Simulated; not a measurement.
# Pb/SnS₂/Pb, plane by plane

A film of SnS₂ between Pb on both sides, with empty space beyond the electrodes. The atoms were relaxed with PBE with D3(BJ) dispersion.

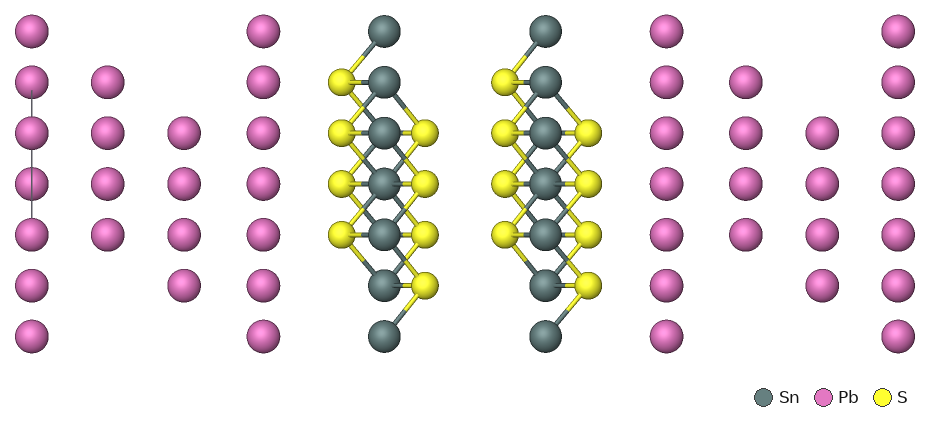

Left to right the picture shows four planes of Pb, six planes that each hold Sn or S, and four planes of Pb. From its first to its last plane the SnS₂ film measures 8.92 Å. On both sides the electrode's nearest plane stands 2.83 Å away. To share one net in the plane, the materials are stretched (+) or compressed (−) along the interface: Pb by +3.5 %.

| plane | atoms | distance to the next (Å) |
| --- | --- | --- |
| 1 | 1 Pb | 2.75 |
| 2 | 1 Pb | 2.76 |
| 3 | 1 Pb | 2.87 |
| 4 | 1 Pb | 2.83 |
| 5 | 1 S | 1.54 |
| 6 | 1 Sn | 1.47 |
| 7 | 1 S | 2.90 |
| 8 | 1 S | 1.47 |
| 9 | 1 Sn | 1.54 |
| 10 | 1 S | 2.83 |
| 11 | 1 Pb | 2.87 |
| 12 | 1 Pb | 2.76 |
| 13 | 1 Pb | 2.75 |
| 14 | 1 Pb |  |

The run (relaxation of atoms, PBE+D3(BJ), SnPb4S2, 14 atoms, k-mesh 8×8×1, cutoff 420 eV) took 46 s on 4 threads of Arm Neoverse V2, shared host.
